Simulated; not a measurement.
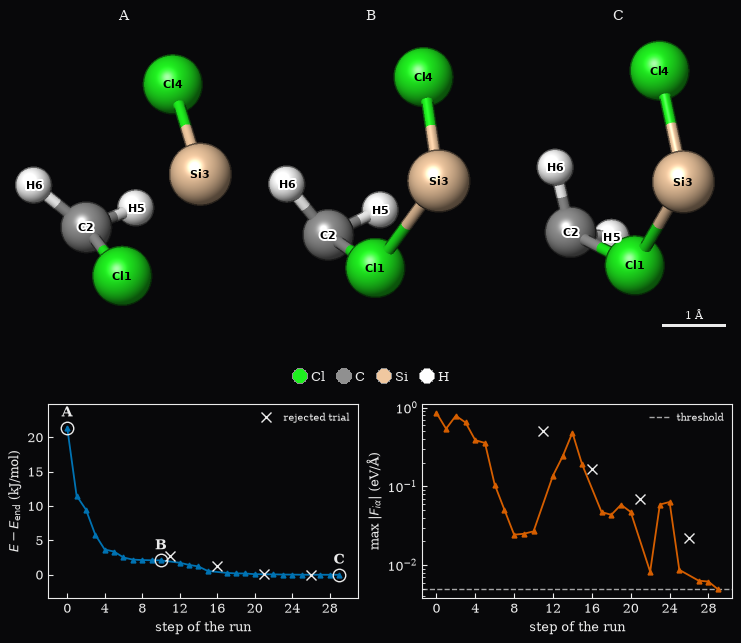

Frames of a relaxation of CH2Cl2Si, marked on the history of the run. Style: ball-and-stick. Shown from a free direction.



Method: RKS PBE0-D4/def2-TZVP. Set-up: force threshold 0.005 eV/Å; at most 200 steps.

What happens along the run?

Answer. The atom that moves furthest after the best rigid fit is H5 (0.58 Å). By element the largest moves are H 0.58 Å, Cl 0.41 Å, Si 0.27 Å, C 0.18 Å. Among the contacts that change: Cl1–Si3 2.645 → 2.185 Å, Cl1–C2 1.703 → 1.787 Å, Si3–Cl4 2.081 → 2.060 Å, C2–H5 1.100 → 1.094 Å. New bonds form, among them: Cl1–Si3 (2.65 → 2.19 Å). Bond angles that change, for instance: Cl1–C2–H5 113.9° → 103.6°, Cl1–C2–H6 113.9° → 105.6°, H5–C2–H6 119.0° → 111.2°. After 25 accepted moves (29 points after the start) the energy has fallen by 21.4 kJ/mol. Largest force component: 0.86 eV/Å at the start, 0.0049 eV/Å at the end. The line search rejected the trial steps at points 11, 16, 21, 26 of the run, counted from 0. The run took 100 s on 2 threads of Intel Xeon Platinum 8259CL @ 2.50GHz, with other jobs on the host. From step 0 to 10: Si3 moves most (0.25 Å), energy −19.3 kJ/mol. From step 10 to 29: H5 moves most (0.55 Å), energy −2.09 kJ/mol.

| step | E − E(0), kJ/mol | largest force component, eV/Å | note |
| --- | --- | --- | --- |
| 0 | 0.00 | 0.8618 |  |
| 1 | -9.93 | 0.5393 |  |
| 2 | -11.95 | 0.7904 |  |
| 3 | -15.62 | 0.6489 |  |
| 4 | -17.76 | 0.3870 |  |
| 5 | -18.06 | 0.3564 |  |
| 6 | -18.92 | 0.1055 |  |
| 7 | -19.23 | 0.0506 |  |
| 8 | -19.29 | 0.0243 |  |
| 9 | -19.32 | 0.0250 |  |
| 10 | -19.34 | 0.0268 |  |
| 11 | -18.70 | 0.5071 | rejected |
| 12 | -19.69 | 0.1373 |  |
| 13 | -20.00 | 0.2411 |  |
| 14 | -20.22 | 0.4819 |  |
| 15 | -20.89 | 0.1900 |  |
| 16 | -20.14 | 0.1642 | rejected |
| 17 | -21.16 | 0.0473 |  |
| 18 | -21.24 | 0.0435 |  |
| 19 | -21.25 | 0.0585 |  |
| 20 | -21.35 | 0.0473 |  |
| 21 | -21.34 | 0.0700 | rejected |
| 22 | -21.38 | 0.0082 |  |
| 23 | -21.40 | 0.0588 |  |
| 24 | -21.41 | 0.0634 |  |
| 25 | -21.43 | 0.0087 |  |
| 26 | -21.43 | 0.0221 | rejected |
| 27 | -21.43 | 0.0063 |  |
| 28 | -21.43 | 0.0062 |  |
| 29 | -21.44 | 0.0049 |  |
